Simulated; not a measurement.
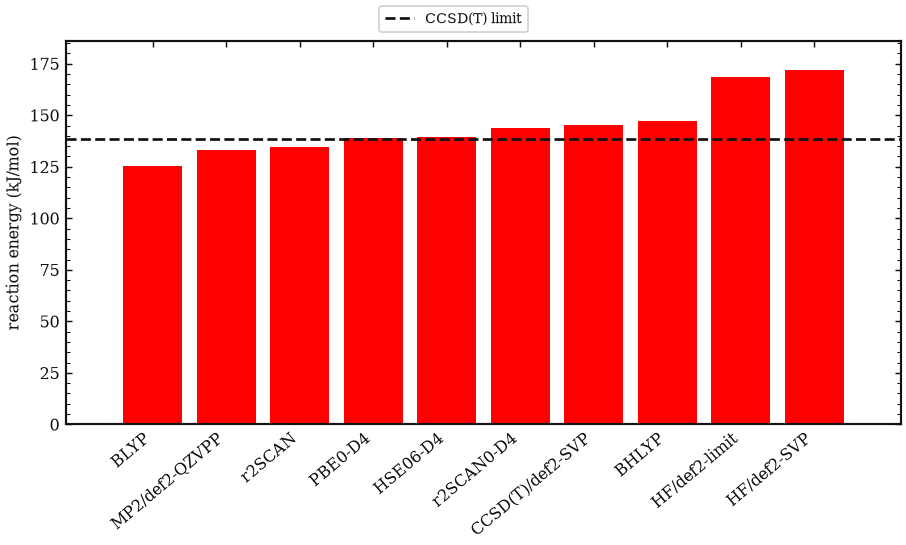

Electronic reaction energy of ZnNH₂Br ([NH2][Zn][Br]) + NH₃ (N) → ZnN₂H₄ ([NH2][Zn][NH2]) + HBr (Br) (SMILES in brackets) at several levels (functionals in def2-TZVPP unless a basis is named), isolated molecules at PBE0-D4 triple-zeta geometries, minima by their frequencies, no zero-point or thermal terms. The line is frozen-core CCSD(T) at the basis limit (MP2 extrapolated from triple and quadruple zeta, plus CCSD(T) less MP2 in a smaller set). Choice of cores on heavy atoms: Zn/Cu 3s3p. No dispersion term is added to BLYP, r2SCAN and BHLYP. The distance of MP2/def2-QZVPP, CCSD(T)/def2-SVP and HF/def2-SVP to the limit includes basis error. The limit lies 7.1 kJ/mol from CCSD(T)/def2-TZVPP, so the line itself is uncertain by a part of that.

**What range do the values span, the line included?**

From 125.2 kJ/mol (BLYP) to 172.0 kJ/mol (HF/def2-SVP).

**Give the values.**

| level | kJ/mol | less CCSD(T) limit |
| --- | --- | --- |
| BLYP | 125.2 | −13.2 |
| MP2/def2-QZVPP | 133.0 | −5.4 |
| r2SCAN | 134.8 | −3.6 |
| PBE0-D4 | 139.2 | 0.8 |
| HSE06-D4 | 139.6 | 1.3 |
| r2SCAN0-D4 | 143.6 | 5.3 |
| CCSD(T)/def2-SVP | 145.4 | 7.0 |
| BHLYP | 147.1 | 8.8 |
| HF/def2-limit | 168.4 | 30.1 |
| HF/def2-SVP | 172.0 | 33.7 |
| CCSD(T) limit | 138.4 | 0.0 |

Known limits of this run: no scalar relativity up to krypton; outer-core shells are correlated without core-valence functions, which makes the correlated values less sure.
